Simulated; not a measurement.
## YF₄: geometry relaxation (part 1 of 3)

The run: geometry relaxation of YF₄ (P1, 10 atoms in the cell). Method and program: DFT PBE, scalar-relativistic, plane waves, PAW.

The structure was made by a generator, so it may or may not be a known phase. The run did not end well.

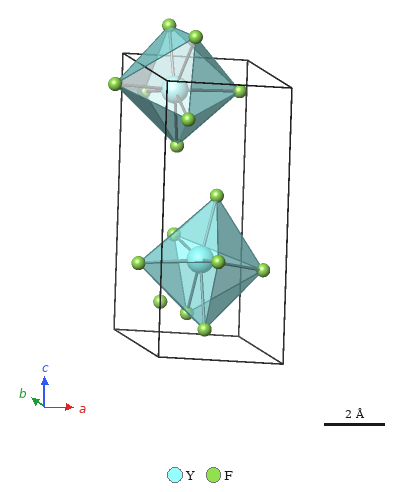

Fig. 1: The structure as given in the input (polyhedral view of the cell of the calculation, seen slightly off an axis; polyhedra are completed across the faces of the cell).

### Input file
```yaml
crystal:
  lattice:
    - [-1.2471670329, -4.1457627044, 0.3350938636]
    - [4.2970332405, -0.9447056249, -0.0020642356]
    - [-0.4612711324, 2.0113401443, 9.4665957708]
  atoms:
    - { symbol: "Y", position: [0.2788622329, 0.6022088733, 0.9152570544] }
    - { symbol: "Y", position: [0.3874085428, 0.2115804539, 0.3412774037] }
    - { symbol: F, position: [0.7819526439, 0.5502187695, 0.9277832406], spin: 1.0 }
    - { symbol: F, position: [0.8802949303, 0.1764977774, 0.3192638146], spin: 1.0 }
    - { symbol: F, position: [0.3598031998, 0.7329690376, 0.7013231863], spin: 1.0 }
    - { symbol: F, position: [0.3633791495, 0.4053358397, 0.1275275982], spin: 1.0 }
    - { symbol: F, position: [0.2086956766, 0.0842457673, 0.8569209017], spin: 1.0 }
    - { symbol: F, position: [0.3538781419, 0.7210200774, 0.3808767335], spin: 1.0 }
    - { symbol: F, position: [0.556735847, 0.359861084, 0.5619721184], spin: 1.0 }
    - { symbol: F, position: [0.3289896352, 0.9060623199, 0.1177979486], spin: 1.0 }
basis:
  ecutwfc: 420
kpoints:
  mp_grid: { grid: [4, 4, 2] }
hamiltonian:
  xc: pbe
scf:
  occupations: { method: gaussian, width: 0.1 }
  lower_state_search: "off"
output:
  forces: true
  stress: true
  eigenvalues: true
  populations: true
magnetization:
  spin_polarized: true
relax:
  adjacent_minimum: "off"
  f_tol: 0.04
  max_steps: 70
  cell: { stress_tol: 0.4 }
```

Machine: 1 thread of AMD EPYC (Zen 5), 32 GiB of memory available, shared host.

Run as:
```bash
dft run input.yaml --threads 1 --pin off --max-ram 2560MiB --backend cpu --events-out ev --progress --plain --runs-dir out
```

### What the program printed
```
Engine: dft, x86_64-unknown-linux-gnu
Pseudopotentials: kind: paw
Pseudopotential: Y, paw, valence charge 11, recommended cutoff 420 eV (normal), Y.paw
Pseudopotential: F, paw, valence charge 7, recommended cutoff 420 eV (normal), F.paw
Functional definition: PBE
  parameter kappa = 0.804
  parameter beta = 0.06672455060314922
  exchange = pbe_x(kappa = kappa, mu = beta*pi^2/3)
  correlation = pbe_c(beta = beta)
Crystal: 10 atoms, lattice volume = 182.537 Å³
Basis set: ecut = 420 eV, 3561 PW (Γ), exchange–correlation on 60×60×144 points (8 copies of the dense FFT grid, shifted against one another)
Bands: 53, of which v1, the nominal top of the filled ones, is band 39 counted from 1 (38 counted from 0)
Symmetry: 1 space group operations
Space group: P1 (ITA 1), of the structure as read, at distance tolerance 5.7e-5 Å
Magnetic group: BNS 1.1 (UNI 1), of the structure as read, at distance tolerance 5.7e-5 Å
k-points: 20 of 32 (time reversal used)
Non-local potential: Y, projectors of the file, l = 0: 3, l = 1: 2, l = 2: 2, l = 3: 1
Non-local potential: F, projectors of the file, l = 0: 2, l = 1: 2, l = 2: 1
PAW form: soft (Blöchl's): semilocal exchange-correlation on the pseudo side does not see the compensation charge
PAW one-centre angular grid: Y, 590 points (default); XC on 64 Gauss nodes
PAW one-centre angular grid: F, 110 points (default); XC on 64 Gauss nodes
Initial density: superposition of atomic densities (chi_scale 0.1, normalization cell, long waves kept (reshape's long-wave potential 0.49 eV rms))
Starting moments: Σ|m| = 8 μB on 8 of 10 sites
Initial wavefunctions: pseudopotential atomic-orbital guess
Functional: x = pbe(κ = 0.804, μ = 0.2195149727645171), c = pbe(β = 0.06672455060314922)
SCF iter   1: F=—  HF=-14177.708040 eV  |F-HF|=—  |Δ(HF+E_count)|=         —  Δρ=9.15e-2 (↑7.95e-2 ↓9.15e-2)  dr2=3.77e1  dr2_m=7.00e0  M=2.000 μB ∫|m|=3.231 μB  β_m=0.30  ethr=3.10e-3  ⟨swp⟩=6.2  Hψ=7959  notcnv=0
preconditioner: auto → Resta (q_TF=auto, 2.368 Å⁻¹)  ε∞=3.3  [insulator: Δε(μ)=0.159 eV  Ē_g=15.700 eV  σ=0.100 eV  W_gap=0.74  n_scr=46 (ndim 8)  ℏωp=23.6 eV  f_vac=0.206  D(μ)=2.09/eV (n_scr^D=4)  ε∞_Penn≈3.3]
spin=Collinear: Resta preconditioning applied to the charge; magnetization (m = ρ↑ − ρ↓) channel mixes plain (no charge-response kernel on spin).
SCF iter   2: F=—  HF=-14175.794918 eV  |F-HF|=—  |Δ(HF+E_count)|=    1.91e0  Δρ=8.62e-2 (↑7.36e-2 ↓8.62e-2)  dr2=3.18e1  dr2_m=4.94e0  M=0.526 μB ∫|m|=1.513 μB  β_m=0.30  ethr=3.10e-3  ⟨swp⟩=3.0  Hψ=4803  notcnv=0  defer=256
SCF iter   3: F=—  HF=-14174.818046 eV  |F-HF|=—  |Δ(HF+E_count)|=   9.77e-1  Δρ=8.68e-2 (↑3.09e-2 ↓8.68e-2)  dr2=2.27e1  dr2_m=3.58e0  M=2.000 μB ∫|m|=2.634 μB  β_m=0.30  ethr=3.10e-3  ⟨swp⟩=2.9  Hψ=4016  notcnv=0  defer=270
SCF iter   4: F=—  HF=-14174.244695 eV  |F-HF|=—  |Δ(HF+E_count)|=   5.73e-1  Δρ=6.01e-2 (↑2.28e-2 ↓6.01e-2)  dr2=7.33e0  dr2_m=1.80e0  M=1.815 μB ∫|m|=2.305 μB  β_m=0.30  ethr=3.10e-3  ⟨swp⟩=2.8  Hψ=3858  notcnv=0  defer=268
SCF iter   5: F=—  HF=-14173.594349 eV  |F-HF|=—  |Δ(HF+E_count)|=   6.50e-1  Δρ=4.05e-2 (↑1.78e-2 ↓4.05e-2)  dr2=3.14e0  dr2_m=8.63e-1  M=1.513 μB ∫|m|=1.920 μB  β_m=0.30  ethr=3.10e-3  ⟨swp⟩=2.4  Hψ=3109  notcnv=0  defer=251
SCF iter   6: F=—  HF=-14173.579858 eV  |F-HF|=—  |Δ(HF+E_count)|=   1.45e-2  Δρ=3.51e-2 (↑1.75e-2 ↓3.51e-2)  dr2=3.59e0  dr2_m=4.95e-1  M=2.000 μB ∫|m|=2.278 μB  β_m=0.30  ethr=3.10e-3  ⟨swp⟩=2.8  Hψ=3443  notcnv=0  defer=250
SCF iter   7: F=—  HF=-14173.398142 eV  |F-HF|=—  |Δ(HF+E_count)|=   1.82e-1  Δρ=2.25e-2 (↑1.34e-2 ↓2.25e-2)  dr2=1.77e0  dr2_m=2.46e-1  M=1.994 μB ∫|m|=2.231 μB  β_m=0.30  ethr=3.10e-3  ⟨swp⟩=1.6  Hψ=2350  notcnv=0  defer=245
SCF iter   8: F=—  HF=-14173.442028 eV  |F-HF|=—  |Δ(HF+E_count)|=   4.39e-2  Δρ=2.34e-2 (↑1.03e-2 ↓2.34e-2)  dr2=1.35e0  dr2_m=2.96e-1  M=1.531 μB ∫|m|=1.783 μB  β_m=0.30  ethr=2.27e-3  ⟨swp⟩=1.7  Hψ=2074  notcnv=0  defer=246
SCF iter   9: F=—  HF=-14173.411836 eV  |F-HF|=—  |Δ(HF+E_count)|=   3.02e-2  Δρ=1.10e-2 (↑7.10e-3 ↓1.10e-2)  dr2=8.82e-2  dr2_m=1.29e-1  M=1.880 μB ∫|m|=2.063 μB  β_m=0.30  ethr=1.73e-3  ⟨swp⟩=1.0  Hψ=2283  notcnv=0  defer=246
SCF iter  10: F=—  HF=-14173.441174 eV  |F-HF|=—  |Δ(HF+E_count)|=   2.93e-2  Δρ=8.24e-3 (↑8.24e-3 ↓6.33e-3)  dr2=1.66e-1  dr2_m=5.78e-2  M=2.000 μB ∫|m|=2.158 μB  β_m=0.30  ethr=1.13e-4  ⟨swp⟩=1.4  Hψ=2044  notcnv=0  defer=246
SCF iter  11: F=—  HF=-14173.448259 eV  |F-HF|=—  |Δ(HF+E_count)|=   7.08e-3  Δρ=6.51e-3 (↑6.51e-3 ↓6.22e-3)  dr2=1.21e-3  dr2_m=6.73e-2  M=2.000 μB ∫|m|=2.151 μB  β_m=0.30  ethr=1.13e-4  ⟨swp⟩=1.0  Hψ=2108  notcnv=0  defer=246
SCF iter  12: F=—  HF=-14173.461576 eV  |F-HF|=—  |Δ(HF+E_count)|=   1.33e-2  Δρ=5.67e-3 (↑4.71e-3 ↓5.67e-3)  dr2=5.98e-3  dr2_m=4.45e-2  M=2.000 μB ∫|m|=2.144 μB  β_m=0.30  ethr=1.55e-6  ⟨swp⟩=2.0  Hψ=3449  notcnv=0  defer=246
SCF iter  13: F=—  HF=-14173.469259 eV  |F-HF|=—  |Δ(HF+E_count)|=   7.68e-3  Δρ=4.48e-3 (↑3.33e-3 ↓4.48e-3)  dr2=4.86e-3  dr2_m=2.53e-2  M=2.000 μB ∫|m|=2.139 μB  β_m=0.30  ethr=1.55e-6  ⟨swp⟩=2.1  Hψ=3350  notcnv=0  defer=246
Mixer restart at iter 13: flushing history
spin-set hold released at iteration 13 (site moments contracting): the magnetisation degrees of freedom join the quasi-Newton model from the next iteration; the mixer history was flushed
SCF iter  14: F=—  HF=-14173.473011 eV  |F-HF|=—  |Δ(HF+E_count)|=   3.75e-3  Δρ=3.01e-3 (↑2.60e-3 ↓3.01e-3)  dr2=1.24e-3  dr2_m=1.29e-2  M=2.000 μB ∫|m|=2.135 μB  β_m=0.59  ethr=1.55e-6  ⟨swp⟩=2.0  Hψ=3271  notcnv=0  defer=246
SCF iter  15: F=—  HF=-14173.482547 eV  |F-HF|=—  |Δ(HF+E_count)|=   9.54e-3  Δρ=4.77e-3 (↑9.52e-4 ↓4.77e-3)  dr2=5.35e-2  dr2_m=8.08e-3  M=2.000 μB ∫|m|=2.127 μB  β_m=0.33  ethr=1.55e-6  ⟨swp⟩=2.1  Hψ=3578  notcnv=0  defer=246  recentre
SCF iter  16: F=—  HF=-14173.477546 eV  |F-HF|=—  |Δ(HF+E_count)|=   5.00e-3  Δρ=1.13e-3 (↑6.55e-4 ↓1.13e-3)  dr2=8.40e-4  dr2_m=1.24e-3  M=2.000 μB ∫|m|=2.127 μB  β_m=0.35  ethr=1.55e-6  ⟨swp⟩=2.0  Hψ=3485  notcnv=0  defer=246
SCF iter  17: F=—  HF=-14173.477783 eV  |F-HF|=—  |Δ(HF+E_count)|=   2.37e-4  Δρ=2.00e-4 (↑1.71e-4 ↓2.00e-4)  dr2=9.27e-5  dr2_m=3.48e-5  M=2.000 μB ∫|m|=2.124 μB  β_m=0.67  ethr=1.08e-6  ⟨swp⟩=2.1  Hψ=3374  notcnv=0  defer=246
SCF iter  18: F=—  HF=-14173.477759 eV  |F-HF|=—  |Δ(HF+E_count)|=   2.33e-5  Δρ=2.37e-4 (↑8.47e-5 ↓2.37e-4)  dr2=1.17e-4  dr2_m=2.03e-5  M=2.000 μB ∫|m|=2.124 μB  β_m=0.67  ethr=1.19e-7  ⟨swp⟩=2.0  Hψ=3174  notcnv=0  defer=246
SCF iter  19: F=—  HF=-14173.477748 eV  |F-HF|=—  |Δ(HF+E_count)|=   1.10e-5  Δρ=8.88e-5 (↑1.88e-5 ↓8.88e-5)  dr2=2.00e-5  dr2_m=3.02e-6  M=2.000 μB ∫|m|=2.124 μB  β_m=0.70  ethr=1.19e-7  ⟨swp⟩=2.0  Hψ=2779  notcnv=0  defer=246
SCF iter  20: F=—  HF=-14173.477747 eV  |F-HF|=—  |Δ(HF+E_count)|=   1.39e-6  Δρ=3.23e-5 (↑1.27e-5 ↓3.23e-5)  dr2=2.35e-6  dr2_m=3.07e-7  M=2.000 μB ∫|m|=2.124 μB  β_m=0.65  ethr=2.56e-8  ⟨swp⟩=1.6  Hψ=2197  notcnv=0  defer=246
SCF iter  21: F=—  HF=-14173.477747 eV  |F-HF|=—  |Δ(HF+E_count)|=   1.27e-7  Δρ=1.73e-5 (↑7.44e-6 ↓1.73e-5)  dr2=8.12e-7  dr2_m=7.92e-8  M=2.000 μB ∫|m|=2.124 μB  β_m=0.58  ethr=3.01e-9  ⟨swp⟩=2.0  Hψ=2859  notcnv=0  defer=246
iter 22 did not close the SCF: its close was put off for a magnetic moment that had not settled (scf_convergence_deferred on its scf_iter line)
SCF iter  22: F=-14173.477747 eV  HF=-14173.477747 eV  |F-HF|=3.31e-8  |Δ(HF+E_count)|=   4.67e-8  Δρ=5.88e-6 (↑2.52e-6 ↓5.88e-6)  dr2=8.75e-8  dr2_m=1.14e-8  M=2.000 μB ∫|m|=2.124 μB  β_m=0.74  ethr=1.28e-10  ⟨swp⟩=10.6  Hψ=9236  notcnv=0
SCF iter  23: F=-14173.477747 eV  HF=-14173.477747 eV  |F-HF|=2.76e-8  |Δ(HF+E_count)|=   1.53e-8  Δρ=3.52e-6 (↑1.90e-6 ↓3.52e-6)  dr2=3.57e-8  dr2_m=2.38e-9  M=2.000 μB ∫|m|=2.124 μB  ethr=1.12e-10  ⟨swp⟩=2.5  Hψ=5998  notcnv=0
SCF 1 converged in 23 iterations: F = -14173.477747 eV  dr2 = 3.57e-8
  greatest PAW one-centre occupation: 0.994 electrons in one spin orbital (limit 2), on the Y atom at site 1 (counted from 0), in its partial waves of l = 0
relax step   1: F+E_penalty+E_count = -14173.47774665 eV  Δ(F+E_penalty+E_count) = +0.000e0 eV  max|allowed force component| = 4.611e-1 eV/Å  Δτ_max = 0.0000 Å  P = -0.965 GPa  Ω = 182.537 Å³  (23 SCF iters, dr2 threshold 1.00e-7 eV, accepted)
Crystal: 10 atoms, lattice volume = 177.657 Å³
Basis set: ecut = 420 eV, 3497 PW (Γ), exchange–correlation on 60×60×144 points (8 copies of the dense FFT grid, shifted against one another)
Initial density: handed on by an earlier stage of this run
Starting moments: Σ|m| = 8 μB on 8 of 10 sites; this step starts from the density that it was given
Initial wavefunctions: those handed on with the density
iter 1 solved again at ethr=4.48e-4 eV; its pass at ethr=3.10e-3 eV (dr2=3.49e-1 eV) is discarded
SCF iter   1: F=—  HF=-14173.373258 eV  |F-HF|=—  |Δ(HF+E_count)|=         —  Δρ=2.47e-2 (↑1.37e-2 ↓2.47e-2)  dr2=3.52e-1  dr2_m=4.11e-1  M=1.929 μB ∫|m|=2.096 μB  β_m=0.30  ethr=4.48e-4  ⟨swp⟩=1.0  Hψ=9913  notcnv=0
preconditioner: auto → Resta (q_TF=auto, 2.379 Å⁻¹)  ε∞=3.0  [insulator: Δε(μ)=0.102 eV  Ē_g=17.147 eV  σ=0.100 eV  W_gap=0.50  n_scr=44 (ndim 8)  ℏωp=24.0 eV  f_vac=0.281  D(μ)=2.91/eV (n_scr^D=16)  ε∞_Penn≈3.0]
spin=Collinear: Resta preconditioning applied to the charge; magnetization (m = ρ↑ − ρ↓) channel mixes plain (no charge-response kernel on spin).
SCF iter   2: F=—  HF=-14173.497586 eV  |F-HF|=—  |Δ(HF+E_count)|=   1.24e-1  Δρ=1.72e-2 (↑9.68e-3 ↓1.72e-2)  dr2=1.17e-1  dr2_m=2.11e-1  M=1.977 μB ∫|m|=2.123 μB  β_m=0.47  ethr=4.48e-4  ⟨swp⟩=2.0  Hψ=2706  notcnv=0
SCF iter   3: F=—  HF=-14173.635766 eV  |F-HF|=—  |Δ(HF+E_count)|=   1.38e-1  Δρ=1.34e-2 (↑5.07e-3 ↓1.34e-2)  dr2=2.93e-1  dr2_m=8.70e-2  M=2.000 μB ∫|m|=2.132 μB  β_m=0.47  ethr=1.50e-4  ⟨swp⟩=2.0  Hψ=3987  notcnv=0  defer=30
SCF iter   4: F=—  HF=-14173.656295 eV  |F-HF|=—  |Δ(HF+E_count)|=   2.05e-2  Δρ=5.27e-3 (↑3.34e-3 ↓5.27e-3)  dr2=8.52e-2  dr2_m=1.20e-2  M=1.914 μB ∫|m|=2.039 μB  β_m=0.38  ethr=1.50e-4  ⟨swp⟩=2.0  Hψ=3505  notcnv=0  defer=105
SCF iter   5: F=—  HF=-14173.651392 eV  |F-HF|=—  |Δ(HF+E_count)|=   4.90e-3  Δρ=1.02e-3 (↑8.82e-4 ↓1.02e-3)  dr2=2.57e-3  dr2_m=6.39e-4  M=1.999 μB ∫|m|=2.117 μB  β_m=0.42  ethr=1.09e-4  ⟨swp⟩=1.0  Hψ=1881  notcnv=0  defer=105
SCF iter   6: F=—  HF=-14173.651299 eV  |F-HF|=—  |Δ(HF+E_count)|=   9.38e-5  Δρ=6.91e-4 (↑4.72e-4 ↓6.91e-4)  dr2=8.29e-4  dr2_m=2.47e-4  M=1.998 μB ∫|m|=2.116 μB  β_m=0.47  ethr=3.30e-6  ⟨swp⟩=2.2  Hψ=2709  notcnv=0  defer=117
SCF iter   7: F=—  HF=-14173.651271 eV  |F-HF|=—  |Δ(HF+E_count)|=   2.73e-5  Δρ=2.35e-4 (↑2.11e-4 ↓2.35e-4)  dr2=1.89e-4  dr2_m=3.80e-5  M=1.997 μB ∫|m|=2.115 μB  β_m=0.47  ethr=1.06e-6  ⟨swp⟩=2.0  Hψ=2740  notcnv=0  defer=117
SCF iter   8: F=—  HF=-14173.651276 eV  |F-HF|=—  |Δ(HF+E_count)|=   4.43e-6  Δρ=1.75e-4 (↑7.14e-5 ↓1.75e-4)  dr2=5.67e-5  dr2_m=1.49e-5  M=1.996 μB ∫|m|=2.115 μB  β_m=0.52  ethr=2.43e-7  ⟨swp⟩=2.1  Hψ=2606  notcnv=0  defer=117
SCF iter   9: F=—  HF=-14173.651275 eV  |F-HF|=—  |Δ(HF+E_count)|=   1.03e-6  Δρ=6.55e-5 (↑4.33e-5 ↓6.55e-5)  dr2=9.88e-6  dr2_m=2.74e-6  M=1.997 μB ∫|m|=2.115 μB  β_m=0.55  ethr=7.27e-8  ⟨swp⟩=2.2  Hψ=2964  notcnv=0  defer=117
SCF iter  10: F=—  HF=-14173.651275 eV  |F-HF|=—  |Δ(HF+E_count)|=   1.90e-8  Δρ=1.96e-5 (↑1.96e-5 ↓1.93e-5)  dr2=1.58e-6  dr2_m=2.84e-7  M=1.997 μB ∫|m|=2.115 μB  β_m=0.55  ethr=1.27e-8  ⟨swp⟩=2.0  Hψ=2755  notcnv=0  defer=117
iter 11 did not close the SCF: its close was put off for a magnetic moment that had not settled (scf_convergence_deferred on its scf_iter line)
SCF iter  11: F=-14173.651274 eV  HF=-14173.651275 eV  |F-HF|=3.95e-7  |Δ(HF+E_count)|=   1.54e-7  Δρ=1.59e-5 (↑6.21e-6 ↓1.59e-5)  dr2=5.58e-7  dr2_m=6.67e-8  M=1.997 μB ∫|m|=2.115 μB  β_m=0.51  ethr=1.28e-9  ⟨swp⟩=9.0  Hψ=7960  notcnv=0
iter 12 did not close the SCF: its close was put off until two iterations running show no level that it waits for move by more than its bar (scf_convergence_deferred on its scf_iter line)
SCF iter  12: F=-14173.651274 eV  HF=-14173.651275 eV  |F-HF|=3.30e-8  |Δ(HF+E_count)|=   4.95e-8  Δρ=5.88e-6 (↑2.96e-6 ↓5.88e-6)  dr2=8.31e-8  dr2_m=1.15e-8  M=1.997 μB ∫|m|=2.115 μB  β_m=0.58  ethr=7.15e-10  ⟨swp⟩=2.6  Hψ=6424  notcnv=0
SCF iter  13: F=-14173.651274 eV  HF=-14173.651275 eV  |F-HF|=3.35e-8  |Δ(HF+E_count)|=   4.31e-9  Δρ=4.37e-6 (↑1.67e-6 ↓4.37e-6)  dr2=4.55e-8  dr2_m=5.47e-9  M=1.997 μB ∫|m|=2.115 μB  ethr=1.06e-10  ⟨swp⟩=2.0  Hψ=5709  notcnv=0
SCF 2 converged in 13 iterations: F = -14173.651274 eV  dr2 = 4.55e-8
relax step   2: F+E_penalty+E_count = -14173.65127448 eV  Δ(F+E_penalty+E_count) = -1.735e-1 eV  max|allowed force component| = 4.070e-1 eV/Å  Δτ_max = 0.1816 Å  P = -0.073 GPa  Ω = 177.657 Å³  energy of the carried Pulay correction = +1.658e-2 eV  (13 SCF iters, dr2 threshold 1.00e-6 eV, accepted)
[... from here on the SCF iterations and repeated set-up lines of each step are left out, up to the last step ...]
SCF 3 converged in 19 iterations: F = -14173.775296 eV  dr2 = 1.61e-7
relax step   3: F+E_penalty+E_count = -14173.77529559 eV  Δ(F+E_penalty+E_count) = -1.240e-1 eV  max|allowed force component| = 2.718e-1 eV/Å  Δτ_max = 0.1949 Å  P = +0.062 GPa  Ω = 176.421 Å³  energy of the carried Pulay correction = +2.085e-2 eV  (19 SCF iters, dr2 threshold 1.00e-6 eV, accepted)
SCF 4 converged in 23 iterations: F = -14173.805946 eV  dr2 = 3.80e-9
relax step   4: F+E_penalty+E_count = -14173.80594562 eV  Δ(F+E_penalty+E_count) = -3.065e-2 eV  max|allowed force component| = 8.332e-1 eV/Å  Δτ_max = 0.1951 Å  P = +0.528 GPa  Ω = 175.704 Å³  energy of the carried Pulay correction = +2.334e-2 eV  (23 SCF iters, dr2 threshold 1.00e-6 eV, accepted)
SCF 5 converged in 16 iterations: F = -14173.829609 eV  dr2 = 1.75e-8
relax step   5: F+E_penalty+E_count = -14173.82960882 eV  Δ(F+E_penalty+E_count) = -2.366e-2 eV  max|allowed force component| = 3.514e-1 eV/Å  Δτ_max = 0.1975 Å  P = -0.298 GPa  Ω = 177.341 Å³  energy of the carried Pulay correction = +1.767e-2 eV  (16 SCF iters, dr2 threshold 1.00e-6 eV, accepted)
SCF 6 converged in 20 iterations: F = -14173.886555 eV  dr2 = 1.77e-7
relax step   6: F+E_penalty+E_count = -14173.88655462 eV  Δ(F+E_penalty+E_count) = -5.695e-2 eV  max|allowed force component| = 1.305e-1 eV/Å  Δτ_max = 0.2000 Å  P = -0.171 GPa  Ω = 177.319 Å³  energy of the carried Pulay correction = +1.774e-2 eV  (20 SCF iters, dr2 threshold 1.00e-6 eV, accepted)
SCF 7 converged in 13 iterations: F = -14173.907579 eV  dr2 = 1.76e-7
relax step   7: F+E_penalty+E_count = -14173.90757864 eV  Δ(F+E_penalty+E_count) = -2.102e-2 eV  max|allowed force component| = 1.280e-1 eV/Å  Δτ_max = 0.1965 Å  P = -0.224 GPa  Ω = 176.509 Å³  energy of the carried Pulay correction = +2.054e-2 eV  (13 SCF iters, dr2 threshold 1.00e-6 eV, accepted)
SCF 8 converged in 15 iterations: F = -14173.935575 eV  dr2 = 7.73e-8
relax step   8: F+E_penalty+E_count = -14173.93557521 eV  Δ(F+E_penalty+E_count) = -2.800e-2 eV  max|allowed force component| = 1.102e-1 eV/Å  Δτ_max = 0.1872 Å  P = +0.271 GPa  Ω = 172.917 Å³  energy of the carried Pulay correction = +3.311e-2 eV  (15 SCF iters, dr2 threshold 1.00e-6 eV, accepted)
SCF 9 converged in 17 iterations: F = -14173.938586 eV  dr2 = 6.60e-8
relax step   9: F+E_penalty+E_count = -14173.93858635 eV  Δ(F+E_penalty+E_count) = -3.011e-3 eV  max|allowed force component| = 2.449e-1 eV/Å  Δτ_max = 0.1976 Å  P = -0.170 GPa  Ω = 171.422 Å³  energy of the carried Pulay correction = +3.842e-2 eV  (17 SCF iters, dr2 threshold 7.58e-7 eV, rejected (line search))
SCF 10 converged in 15 iterations: F = -14173.947912 eV  dr2 = 2.04e-9
relax step  10: F+E_penalty+E_count = -14173.94791157 eV  Δ(F+E_penalty+E_count) = -1.234e-2 eV  max|allowed force component| = 6.924e-2 eV/Å  Δτ_max = 0.0988 Å  P = +0.141 GPa  Ω = 172.019 Å³  energy of the carried Pulay correction = +3.630e-2 eV  (15 SCF iters, accepted)
SCF 11 converged in 17 iterations: F = -14173.957319 eV  dr2 = 3.21e-9
```

Timing: the PBE cell relaxation behind this (10 atoms in its input) was stopped at its time limit after 4.9 min of wall time on one thread of AMD EPYC 9R45 (Zen 5). The machine was shared, so the time is rough. The program was a development build.
